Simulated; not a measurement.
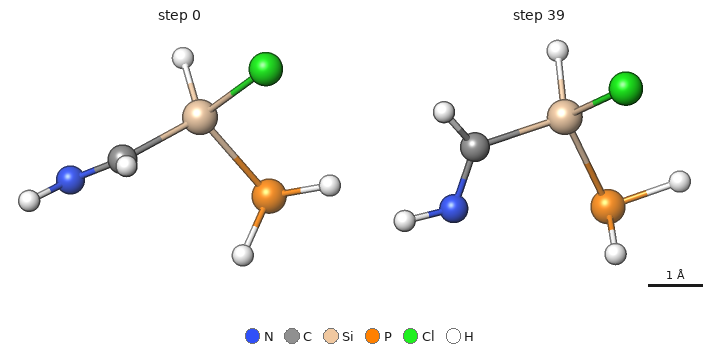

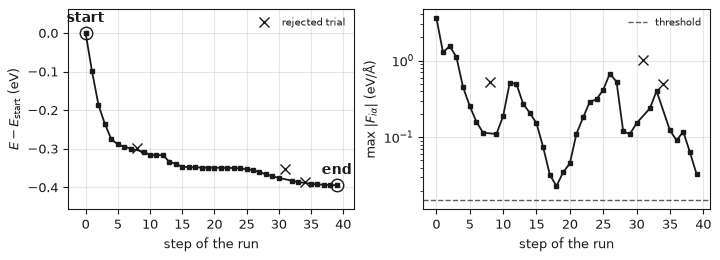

First and last geometry of a relaxation of CH$_{5}$ClNPSi, with the history of the run. Style: ball-and-stick. Shown at a tilt.

The run was meant to prepare an end point of a later path (inversion) calculation, from a guessed geometry; whether the relaxed structure still is that end point isn't judged here.

The calculation used an electronic-structure code, RKS PBE0-D4/6-31G*. (no spin polarisation; force threshold 0.015 eV/Å; at most 40 steps)

Read the history and describe the run.

The relaxation stopped without meeting its thresholds, so the last structure isn't shown to be converged. It used up its limit of 40 steps. The atom that moves furthest after the best rigid fit is an H atom (1.36 Å). Largest moves by element: H 1.36 Å, N 0.74 Å, Cl 0.54 Å, P 0.43 Å, C 0.26 Å, Si 0.19 Å. Near-neighbour distances that change, for instance: H–P 1.350 → 1.424 Å, H–N 1.067 → 1.026 Å, C–N 1.236 → 1.274 Å, H–P 1.453 → 1.420 Å. Among the angles between lasting bonds that change: P–Si–Cl 104.7° → 115.7°, C–Si–P 112.5° → 106.9°, C–Si–H 116.1° → 111.0°. Among other motions, groups turn about C–Si by about 70°, P–Si by about 40°. Over 36 accepted moves (39 points after the start) the energy falls by 0.394 eV. Largest force component: 3.6 eV/Å at the start, 0.033 eV/Å at the end. The line search rejected the trial steps at points 8, 31, 34 of the run, counted from 0.

Cost: the PBE0-D4/6-31G* relaxation behind this (10 atoms in its input) lasted 1.9 min of wall time on 2 threads of Intel Xeon Platinum 8488C (Sapphire Rapids), with a peak memory of 0.25 GiB. Launch command: `dft run input.yaml --threads 2 --pin off --max-ram 3072MiB --backend cpu --events-out ev --progress --plain --runs-dir out`. The host was shared with other jobs. The program was a development build.
